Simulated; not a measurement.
# Run report: GeH4SCl2, molecular dynamics (part 1 of 3)

The run: molecular dynamics of GeH4SCl2. Method and program: RKS PBE0-D4/def2-SVP.

It belongs to a series of runs on one base structure; here: dynamics from the highest image of the converged band. Figures and captions count atoms from 1; the log counts them from 0 in places.

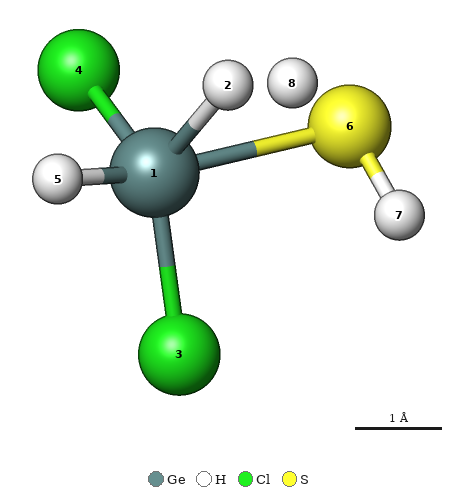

Fig. 1: The starting structure (ball-and-stick view, seen at a tilt; atoms are numbered from 1 in the order of the input). Sticks mark near contacts. Bond lengths as drawn: Cl–Ge 2.16 to 2.18 Å, Ge–H 1.55 to 1.83 Å, Ge–S 2.52 Å and H–S 1.35 Å.

Input:
```yaml
crystal:
  periodic: [false, false, false]
  atoms:
    - { symbol: Ge, position_ang: [0.313626, 0.177951, -0.019116] }
    - { symbol: H, position_ang: [-0.367335, 0.185001, 1.675761] }
    - { symbol: Cl, position_ang: [2.3142, -0.464109, -0.593986] }
    - { symbol: Cl, position_ang: [-0.814999, 1.455719, -1.340731] }
    - { symbol: H, position_ang: [-0.418986, -1.175372, -0.167456] }
    - { symbol: S, position_ang: [1.206897, 2.201126, 1.178717] }
    - { symbol: H, position_ang: [2.240261, 1.522804, 1.72912] }
    - { symbol: H, position_ang: [0.135538, 1.056279, 1.784092] }
basis:
  gaussian: { orbitals: def2-SVP }
hamiltonian:
  xc: pbe0
  dispersion: d4
md:
  timestep: 0.5
  n_steps: 200
  ensemble: nve
  temperature: 300.0
  initial_velocities: maxwell_boltzmann
  seed: 10027
```

Machine: 2 threads of Intel Xeon (Granite Rapids), 32 GiB of memory available, shared host.

Run as:
```bash
dft run input.yaml --threads 2 --pin off --max-ram 3072MiB --backend cpu --events-out ev --progress --plain --runs-dir out
```

Log:
```
Engine: dft, x86_64-unknown-linux-gnu
Functional definition: PBE0
  parameter a = 0.25
  parameter kappa = 0.804
  parameter beta = 0.06672455060314922
  exchange = (1 - a)*pbe_x(kappa = kappa, mu = beta*pi^2/3) + a*exact_x
  correlation = pbe_c(beta = beta)
1068 factors; integrals over basis functions are off by at most 4.4e-4 eV
mean field evaluation 1: about -92425.5004 eV, gradient 2.2e1 eV
mean field evaluation 2: about -92424.7694 eV, gradient 3.0e1 eV
mean field evaluation 4: about -92426.4492 eV, gradient 9.2e-1 eV
mean field evaluation 8: about -92426.4654 eV, gradient 1.9e-2 eV
mean field -92426.46539490 eV, -3396.6099543543 hartree, gradient 2.9e-5 eV, S^2 0.000000; 0 other end points of the search recorded, 0 dependent functions left out
the calculation of the forces begins
reference -92426.46541852 eV, -3396.6099552221 hartree; 43, 43 occupied and 63, 63 virtual orbitals, 1068 factors
md step     0: t =     0.00 fs  T =   300.0 K  F+E_penalty+E_count = -92426.68883046 eV  E_kin = 0.232668 eV  conserved = -92426.45616247 eV  (25 SCF iters)
these checks for a lower state are left out or cut short: starts, cluster_reference, orbital_swaps, neighbouring_geometries, increment
1068 factors; integrals over basis functions are off by at most 4.4e-4 eV
mean field evaluation 16: about -92426.4496 eV, gradient 5.8e-1 eV
mean field -92426.46436239 eV, -3396.6099164103 hartree, gradient 7.3e-6 eV, S^2 0.000000; 0 other end points of the search recorded, 0 dependent functions left out
the calculation of the forces begins
reference -92426.46438598 eV, -3396.6099172771 hartree; 43, 43 occupied and 63, 63 virtual orbitals, 1068 factors
md step     1: t =     0.50 fs  T =   299.0 K  F+E_penalty+E_count = -92426.68802103 eV  E_kin = 0.231864 eV  conserved = -92426.45615701 eV  (31 SCF iters)
[... from here on the SCF iterations and repeated set-up lines of each step are left out, up to the last step ...]
md step     2: t =     1.00 fs  T =   296.0 K  F+E_penalty+E_count = -92426.68569995 eV  E_kin = 0.229552 eV  conserved = -92426.45614758 eV  (31 SCF iters)
md step     3: t =     1.50 fs  T =   291.2 K  F+E_penalty+E_count = -92426.68201230 eV  E_kin = 0.225877 eV  conserved = -92426.45613531 eV  (26 SCF iters)
md step     4: t =     2.00 fs  T =   285.0 K  F+E_penalty+E_count = -92426.67715191 eV  E_kin = 0.221031 eV  conserved = -92426.45612125 eV  (26 SCF iters)
md step     5: t =     2.50 fs  T =   277.5 K  F+E_penalty+E_count = -92426.67134470 eV  E_kin = 0.215238 eV  conserved = -92426.45610623 eV  (26 SCF iters)
md step     6: t =     3.00 fs  T =   269.2 K  F+E_penalty+E_count = -92426.66483484 eV  E_kin = 0.208744 eV  conserved = -92426.45609084 eV  (26 SCF iters)
md step     7: t =     3.50 fs  T =   260.2 K  F+E_penalty+E_count = -92426.65787354 eV  E_kin = 0.201798 eV  conserved = -92426.45607512 eV  (26 SCF iters)
md step     8: t =     4.00 fs  T =   251.0 K  F+E_penalty+E_count = -92426.65071196 eV  E_kin = 0.194651 eV  conserved = -92426.45606054 eV  (26 SCF iters)
md step     9: t =     4.50 fs  T =   241.8 K  F+E_penalty+E_count = -92426.64358950 eV  E_kin = 0.187542 eV  conserved = -92426.45604720 eV  (26 SCF iters)
md step    10: t =     5.00 fs  T =   233.0 K  F+E_penalty+E_count = -92426.63672550 eV  E_kin = 0.180690 eV  conserved = -92426.45603582 eV  (25 SCF iters)
md step    11: t =     5.50 fs  T =   224.7 K  F+E_penalty+E_count = -92426.63030655 eV  E_kin = 0.174279 eV  conserved = -92426.45602740 eV  (26 SCF iters)
md step    12: t =     6.00 fs  T =   217.2 K  F+E_penalty+E_count = -92426.62447216 eV  E_kin = 0.168449 eV  conserved = -92426.45602301 eV  (25 SCF iters)
md step    13: t =     6.50 fs  T =   210.5 K  F+E_penalty+E_count = -92426.61930038 eV  E_kin = 0.163277 eV  conserved = -92426.45602339 eV  (26 SCF iters)
md step    14: t =     7.00 fs  T =   204.7 K  F+E_penalty+E_count = -92426.61479744 eV  E_kin = 0.158769 eV  conserved = -92426.45602878 eV  (26 SCF iters)
md step    15: t =     7.50 fs  T =   199.7 K  F+E_penalty+E_count = -92426.61089724 eV  E_kin = 0.154859 eV  conserved = -92426.45603806 eV  (26 SCF iters)
md step    16: t =     8.00 fs  T =   195.3 K  F+E_penalty+E_count = -92426.60748064 eV  E_kin = 0.151433 eV  conserved = -92426.45604809 eV  (26 SCF iters)
md step    17: t =     8.50 fs  T =   191.3 K  F+E_penalty+E_count = -92426.60442220 eV  E_kin = 0.148368 eV  conserved = -92426.45605414 eV  (30 SCF iters)
md step    18: t =     9.00 fs  T =   187.7 K  F+E_penalty+E_count = -92426.60165541 eV  E_kin = 0.145602 eV  conserved = -92426.45605329 eV  (26 SCF iters)
md step    19: t =     9.50 fs  T =   184.6 K  F+E_penalty+E_count = -92426.59921617 eV  E_kin = 0.143168 eV  conserved = -92426.45604801 eV  (31 SCF iters)
md step    20: t =    10.00 fs  T =   182.0 K  F+E_penalty+E_count = -92426.59722597 eV  E_kin = 0.141183 eV  conserved = -92426.45604316 eV  (32 SCF iters)
md step    21: t =    10.50 fs  T =   180.3 K  F+E_penalty+E_count = -92426.59585580 eV  E_kin = 0.139820 eV  conserved = -92426.45603568 eV  (32 SCF iters)
md step    22: t =    11.00 fs  T =   179.7 K  F+E_penalty+E_count = -92426.59537365 eV  E_kin = 0.139358 eV  conserved = -92426.45601541 eV  (32 SCF iters)
md step    23: t =    11.50 fs  T =   180.9 K  F+E_penalty+E_count = -92426.59627499 eV  E_kin = 0.140302 eV  conserved = -92426.45597317 eV  (31 SCF iters)
md step    24: t =    12.00 fs  T =   185.0 K  F+E_penalty+E_count = -92426.59938954 eV  E_kin = 0.143480 eV  conserved = -92426.45590949 eV  (32 SCF iters)
md step    25: t =    12.50 fs  T =   193.4 K  F+E_penalty+E_count = -92426.60585490 eV  E_kin = 0.150018 eV  conserved = -92426.45583641 eV  (32 SCF iters)
md step    26: t =    13.00 fs  T =   207.8 K  F+E_penalty+E_count = -92426.61691701 eV  E_kin = 0.161141 eV  conserved = -92426.45577587 eV  (32 SCF iters)
md step    27: t =    13.50 fs  T =   229.3 K  F+E_penalty+E_count = -92426.63358850 eV  E_kin = 0.177837 eV  conserved = -92426.45575183 eV  (31 SCF iters)
md step    28: t =    14.00 fs  T =   258.5 K  F+E_penalty+E_count = -92426.65629215 eV  E_kin = 0.200515 eV  conserved = -92426.45577677 eV  (32 SCF iters)
md step    29: t =    14.50 fs  T =   295.1 K  F+E_penalty+E_count = -92426.68468403 eV  E_kin = 0.228842 eV  conserved = -92426.45584215 eV  (32 SCF iters)
md step    30: t =    15.00 fs  T =   337.7 K  F+E_penalty+E_count = -92426.71779363 eV  E_kin = 0.261873 eV  conserved = -92426.45592107 eV  (31 SCF iters)
md step    31: t =    15.50 fs  T =   384.8 K  F+E_penalty+E_count = -92426.75444253 eV  E_kin = 0.298461 eV  conserved = -92426.45598171 eV  (31 SCF iters)
md step    32: t =    16.00 fs  T =   435.5 K  F+E_penalty+E_count = -92426.79373323 eV  E_kin = 0.337727 eV  conserved = -92426.45600628 eV  (31 SCF iters, 3 dispersion substeps)
md step    33: t =    16.50 fs  T =   489.2 K  F+E_penalty+E_count = -92426.83535751 eV  E_kin = 0.379366 eV  conserved = -92426.45599169 eV  (31 SCF iters, 3 dispersion substeps)
md step    34: t =    17.00 fs  T =   546.2 K  F+E_penalty+E_count = -92426.87960096 eV  E_kin = 0.423647 eV  conserved = -92426.45595441 eV  (31 SCF iters, 3 dispersion substeps)
md step    35: t =    17.50 fs  T =   607.5 K  F+E_penalty+E_count = -92426.92707817 eV  E_kin = 0.471158 eV  conserved = -92426.45592004 eV  (27 SCF iters, 3 dispersion substeps)
md step    36: t =    18.00 fs  T =   673.6 K  F+E_penalty+E_count = -92426.97835601 eV  E_kin = 0.522440 eV  conserved = -92426.45591592 eV  (31 SCF iters, 3 dispersion substeps)
md step    37: t =    18.50 fs  T =   744.8 K  F+E_penalty+E_count = -92427.03357673 eV  E_kin = 0.577610 eV  conserved = -92426.45596658 eV  (30 SCF iters, 3 dispersion substeps)
md step    38: t =    19.00 fs  T =   820.1 K  F+E_penalty+E_count = -92427.09211621 eV  E_kin = 0.636032 eV  conserved = -92426.45608383 eV  (30 SCF iters, 3 dispersion substeps)
md step    39: t =    19.50 fs  T =   897.6 K  F+E_penalty+E_count = -92427.15237857 eV  E_kin = 0.696125 eV  conserved = -92426.45625395 eV  (31 SCF iters, 3 dispersion substeps)
md step    40: t =    20.00 fs  T =   974.2 K  F+E_penalty+E_count = -92427.21197858 eV  E_kin = 0.755554 eV  conserved = -92426.45642460 eV  (31 SCF iters, 3 dispersion substeps)
md step    41: t =    20.50 fs  T =  1047.0 K  F+E_penalty+E_count = -92427.26854154 eV  E_kin = 0.812025 eV  conserved = -92426.45651631 eV  (31 SCF iters, 3 dispersion substeps)
md step    42: t =    21.00 fs  T =  1114.6 K  F+E_penalty+E_count = -92427.32091056 eV  E_kin = 0.864441 eV  conserved = -92426.45646926 eV  (30 SCF iters, 3 dispersion substeps)
md step    43: t =    21.50 fs  T =  1178.1 K  F+E_penalty+E_count = -92427.36998734 eV  E_kin = 0.913679 eV  conserved = -92426.45630838 eV  (30 SCF iters, 3 dispersion substeps)
md step    44: t =    22.00 fs  T =  1240.5 K  F+E_penalty+E_count = -92427.41826960 eV  E_kin = 0.962109 eV  conserved = -92426.45616063 eV  (31 SCF iters, 3 dispersion substeps)
md step    45: t =    22.50 fs  T =  1304.6 K  F+E_penalty+E_count = -92427.46794173 eV  E_kin = 1.011779 eV  conserved = -92426.45616313 eV  (31 SCF iters, 3 dispersion substeps)
md step    46: t =    23.00 fs  T =  1370.0 K  F+E_penalty+E_count = -92427.51887450 eV  E_kin = 1.062540 eV  conserved = -92426.45633406 eV  (30 SCF iters, 3 dispersion substeps)
md step    47: t =    23.50 fs  T =  1433.6 K  F+E_penalty+E_count = -92427.56838447 eV  E_kin = 1.111834 eV  conserved = -92426.45655005 eV  (30 SCF iters, 3 dispersion substeps)
md step    48: t =    24.00 fs  T =  1491.1 K  F+E_penalty+E_count = -92427.61306220 eV  E_kin = 1.156400 eV  conserved = -92426.45666253 eV  (30 SCF iters, 3 dispersion substeps)
md step    49: t =    24.50 fs  T =  1540.1 K  F+E_penalty+E_count = -92427.65102346 eV  E_kin = 1.194412 eV  conserved = -92426.45661192 eV  (29 SCF iters, 3 dispersion substeps)
md step    50: t =    25.00 fs  T =  1581.3 K  F+E_penalty+E_count = -92427.68285779 eV  E_kin = 1.226411 eV  conserved = -92426.45644672 eV  (30 SCF iters, 3 dispersion substeps)
md step    51: t =    25.50 fs  T =  1617.8 K  F+E_penalty+E_count = -92427.71095129 eV  E_kin = 1.254689 eV  conserved = -92426.45626249 eV  (30 SCF iters, 3 dispersion substeps)
md step    52: t =    26.00 fs  T =  1652.8 K  F+E_penalty+E_count = -92427.73802740 eV  E_kin = 1.281884 eV  conserved = -92426.45614361 eV  (29 SCF iters, 3 dispersion substeps)
md step    53: t =    26.50 fs  T =  1688.7 K  F+E_penalty+E_count = -92427.76583236 eV  E_kin = 1.309695 eV  conserved = -92426.45613722 eV  (27 SCF iters, 3 dispersion substeps)
md step    54: t =    27.00 fs  T =  1725.4 K  F+E_penalty+E_count = -92427.79441300 eV  E_kin = 1.338169 eV  conserved = -92426.45624429 eV  (29 SCF iters, 3 dispersion substeps)
md step    55: t =    27.50 fs  T =  1760.9 K  F+E_penalty+E_count = -92427.82209589 eV  E_kin = 1.365680 eV  conserved = -92426.45641631 eV  (28 SCF iters, 3 dispersion substeps)
md step    56: t =    28.00 fs  T =  1791.9 K  F+E_penalty+E_count = -92427.84624715 eV  E_kin = 1.389690 eV  conserved = -92426.45655731 eV  (28 SCF iters, 3 dispersion substeps)
md step    57: t =    28.50 fs  T =  1815.7 K  F+E_penalty+E_count = -92427.86477041 eV  E_kin = 1.408210 eV  conserved = -92426.45656037 eV  (28 SCF iters, 3 dispersion substeps)
md step    58: t =    29.00 fs  T =  1832.7 K  F+E_penalty+E_count = -92427.87772838 eV  E_kin = 1.421345 eV  conserved = -92426.45638343 eV  (29 SCF iters, 3 dispersion substeps)
md step    59: t =    29.50 fs  T =  1846.1 K  F+E_penalty+E_count = -92427.88789026 eV  E_kin = 1.431769 eV  conserved = -92426.45612099 eV  (29 SCF iters, 3 dispersion substeps)
md step    60: t =    30.00 fs  T =  1861.0 K  F+E_penalty+E_count = -92427.89924706 eV  E_kin = 1.443285 eV  conserved = -92426.45596169 eV  (29 SCF iters, 3 dispersion substeps)
md step    61: t =    30.50 fs  T =  1880.1 K  F+E_penalty+E_count = -92427.91418600 eV  E_kin = 1.458158 eV  conserved = -92426.45602778 eV  (29 SCF iters, 3 dispersion substeps)
md step    62: t =    31.00 fs  T =  1902.4 K  F+E_penalty+E_count = -92427.93170045 eV  E_kin = 1.475450 eV  conserved = -92426.45625073 eV  (26 SCF iters, 3 dispersion substeps)
md step    63: t =    31.50 fs  T =  1923.7 K  F+E_penalty+E_count = -92427.94839203 eV  E_kin = 1.491951 eV  conserved = -92426.45644151 eV  (26 SCF iters, 3 dispersion substeps)
md step    64: t =    32.00 fs  T =  1940.3 K  F+E_penalty+E_count = -92427.96127276 eV  E_kin = 1.504807 eV  conserved = -92426.45646585 eV  (26 SCF iters, 3 dispersion substeps)
md step    65: t =    32.50 fs  T =  1951.5 K  F+E_penalty+E_count = -92427.96984754 eV  E_kin = 1.513520 eV  conserved = -92426.45632729 eV  (26 SCF iters, 3 dispersion substeps)
md step    66: t =    33.00 fs  T =  1959.9 K  F+E_penalty+E_count = -92427.97614971 eV  E_kin = 1.520029 eV  conserved = -92426.45612111 eV  (29 SCF iters, 3 dispersion substeps)
md step    67: t =    33.50 fs  T =  1969.3 K  F+E_penalty+E_count = -92427.98329227 eV  E_kin = 1.527333 eV  conserved = -92426.45595895 eV  (29 SCF iters, 3 dispersion substeps)
md step    68: t =    34.00 fs  T =  1982.9 K  F+E_penalty+E_count = -92427.99375356 eV  E_kin = 1.537842 eV  conserved = -92426.45591159 eV  (29 SCF iters, 3 dispersion substeps)
md step    69: t =    34.50 fs  T =  2001.5 K  F+E_penalty+E_count = -92428.00825843 eV  E_kin = 1.552263 eV  conserved = -92426.45599545 eV  (28 SCF iters, 3 dispersion substeps)
md step    70: t =    35.00 fs  T =  2023.5 K  F+E_penalty+E_count = -92428.02551132 eV  E_kin = 1.569340 eV  conserved = -92426.45617112 eV  (29 SCF iters, 3 dispersion substeps)
md step    71: t =    35.50 fs  T =  2045.6 K  F+E_penalty+E_count = -92428.04281986 eV  E_kin = 1.586473 eV  conserved = -92426.45634685 eV  (29 SCF iters, 3 dispersion substeps)
md step    72: t =    36.00 fs  T =  2064.5 K  F+E_penalty+E_count = -92428.05754708 eV  E_kin = 1.601141 eV  conserved = -92426.45640571 eV  (29 SCF iters, 3 dispersion substeps)
md step    73: t =    36.50 fs  T =  2079.3 K  F+E_penalty+E_count = -92428.06890623 eV  E_kin = 1.612629 eV  conserved = -92426.45627731 eV  (25 SCF iters, 3 dispersion substeps)
md step    74: t =    37.00 fs  T =  2092.6 K  F+E_penalty+E_count = -92428.07896753 eV  E_kin = 1.622949 eV  conserved = -92426.45601902 eV  (29 SCF iters, 3 dispersion substeps)
md step    75: t =    37.50 fs  T =  2109.3 K  F+E_penalty+E_count = -92428.09169510 eV  E_kin = 1.635879 eV  conserved = -92426.45581572 eV  (29 SCF iters, 3 dispersion substeps)
md step    76: t =    38.00 fs  T =  2133.1 K  F+E_penalty+E_count = -92428.11015856 eV  E_kin = 1.654326 eV  conserved = -92426.45583305 eV  (29 SCF iters, 3 dispersion substeps)
md step    77: t =    38.50 fs  T =  2163.7 K  F+E_penalty+E_count = -92428.13410000 eV  E_kin = 1.678046 eV  conserved = -92426.45605355 eV  (29 SCF iters, 3 dispersion substeps)
md step    78: t =    39.00 fs  T =  2197.0 K  F+E_penalty+E_count = -92428.16018669 eV  E_kin = 1.703891 eV  conserved = -92426.45629530 eV  (29 SCF iters, 3 dispersion substeps)
md step    79: t =    39.50 fs  T =  2228.5 K  F+E_penalty+E_count = -92428.18469213 eV  E_kin = 1.728304 eV  conserved = -92426.45638859 eV  (29 SCF iters, 3 dispersion substeps)
md step    80: t =    40.00 fs  T =  2256.1 K  F+E_penalty+E_count = -92428.20607956 eV  E_kin = 1.749780 eV  conserved = -92426.45630004 eV  (29 SCF iters, 3 dispersion substeps)
md step    81: t =    40.50 fs  T =  2281.6 K  F+E_penalty+E_count = -92428.22559440 eV  E_kin = 1.769480 eV  conserved = -92426.45611433 eV  (29 SCF iters, 3 dispersion substeps)
md step    82: t =    41.00 fs  T =  2308.1 K  F+E_penalty+E_count = -92428.24603199 eV  E_kin = 1.790082 eV  conserved = -92426.45594957 eV  (29 SCF iters, 3 dispersion substeps)
md step    83: t =    41.50 fs  T =  2339.0 K  F+E_penalty+E_count = -92428.26992529 eV  E_kin = 1.814034 eV  conserved = -92426.45589114 eV  (29 SCF iters, 3 dispersion substeps)
md step    84: t =    42.00 fs  T =  2375.3 K  F+E_penalty+E_count = -92428.29818519 eV  E_kin = 1.842214 eV  conserved = -92426.45597070 eV  (29 SCF iters, 3 dispersion substeps)
md step    85: t =    42.50 fs  T =  2415.6 K  F+E_penalty+E_count = -92428.32960146 eV  E_kin = 1.873443 eV  conserved = -92426.45615871 eV  (29 SCF iters, 3 dispersion substeps)
md step    86: t =    43.00 fs  T =  2456.2 K  F+E_penalty+E_count = -92428.36130055 eV  E_kin = 1.904930 eV  conserved = -92426.45637090 eV  (29 SCF iters, 3 dispersion substeps)
md step    87: t =    43.50 fs  T =  2493.2 K  F+E_penalty+E_count = -92428.39009451 eV  E_kin = 1.933606 eV  conserved = -92426.45648833 eV  (29 SCF iters, 3 dispersion substeps)
md step    88: t =    44.00 fs  T =  2524.5 K  F+E_penalty+E_count = -92428.41432023 eV  E_kin = 1.957899 eV  conserved = -92426.45642171 eV  (28 SCF iters, 3 dispersion substeps)
md step    89: t =    44.50 fs  T =  2551.6 K  F+E_penalty+E_count = -92428.43513138 eV  E_kin = 1.978930 eV  conserved = -92426.45620121 eV  (28 SCF iters, 3 dispersion substeps)
md step    90: t =    45.00 fs  T =  2578.7 K  F+E_penalty+E_count = -92428.45594902 eV  E_kin = 1.999952 eV  conserved = -92426.45599718 eV  (28 SCF iters, 3 dispersion substeps)
md step    91: t =    45.50 fs  T =  2609.6 K  F+E_penalty+E_count = -92428.47986974 eV  E_kin = 2.023874 eV  conserved = -92426.45599538 eV  (24 SCF iters, 3 dispersion substeps)
md step    92: t =    46.00 fs  T =  2644.2 K  F+E_penalty+E_count = -92428.50692790 eV  E_kin = 2.050711 eV  conserved = -92426.45621713 eV  (28 SCF iters, 3 dispersion substeps)
md step    93: t =    46.50 fs  T =  2678.4 K  F+E_penalty+E_count = -92428.53378869 eV  E_kin = 2.077293 eV  conserved = -92426.45649580 eV  (28 SCF iters, 3 dispersion substeps)
md step    94: t =    47.00 fs  T =  2707.1 K  F+E_penalty+E_count = -92428.55619147 eV  E_kin = 2.099549 eV  conserved = -92426.45664263 eV  (28 SCF iters, 3 dispersion substeps)
md step    95: t =    47.50 fs  T =  2727.3 K  F+E_penalty+E_count = -92428.57179626 eV  E_kin = 2.115199 eV  conserved = -92426.45659705 eV  (28 SCF iters, 3 dispersion substeps)
md step    96: t =    48.00 fs  T =  2739.7 K  F+E_penalty+E_count = -92428.58119644 eV  E_kin = 2.124767 eV  conserved = -92426.45642954 eV  (28 SCF iters, 3 dispersion substeps)
md step    97: t =    48.50 fs  T =  2747.3 K  F+E_penalty+E_count = -92428.58691843 eV  E_kin = 2.130658 eV  conserved = -92426.45625996 eV  (28 SCF iters, 3 dispersion substeps)
md step    98: t =    49.00 fs  T =  2753.4 K  F+E_penalty+E_count = -92428.59158708 eV  E_kin = 2.135403 eV  conserved = -92426.45618440 eV  (28 SCF iters, 3 dispersion substeps)
md step    99: t =    49.50 fs  T =  2759.5 K  F+E_penalty+E_count = -92428.59639997 eV  E_kin = 2.140155 eV  conserved = -92426.45624461 eV  (28 SCF iters, 3 dispersion substeps)
md step   100: t =    50.00 fs  T =  2764.5 K  F+E_penalty+E_count = -92428.60045374 eV  E_kin = 2.144033 eV  conserved = -92426.45642093 eV  (28 SCF iters, 3 dispersion substeps)
md step   101: t =    50.50 fs  T =  2765.0 K  F+E_penalty+E_count = -92428.60106748 eV  E_kin = 2.144434 eV  conserved = -92426.45663327 eV  (27 SCF iters, 3 dispersion substeps)
md step   102: t =    51.00 fs  T =  2757.1 K  F+E_penalty+E_count = -92428.59505983 eV  E_kin = 2.138297 eV  conserved = -92426.45676332 eV  (27 SCF iters, 3 dispersion substeps)
md step   103: t =    51.50 fs  T =  2738.5 K  F+E_penalty+E_count = -92428.58059668 eV  E_kin = 2.123887 eV  conserved = -92426.45671005 eV  (27 SCF iters, 3 dispersion substeps)
md step   104: t =    52.00 fs  T =  2710.5 K  F+E_penalty+E_count = -92428.55866841 eV  E_kin = 2.102187 eV  conserved = -92426.45648108 eV  (27 SCF iters, 3 dispersion substeps)
```

Time and hardware: the PBE0-D4/def2-SVP dynamics run behind this (8 atoms in its input) took 5.4 min on 2 threads of Intel Xeon 6975P-C (Granite Rapids). The machine was shared with other jobs. The program was a development build.
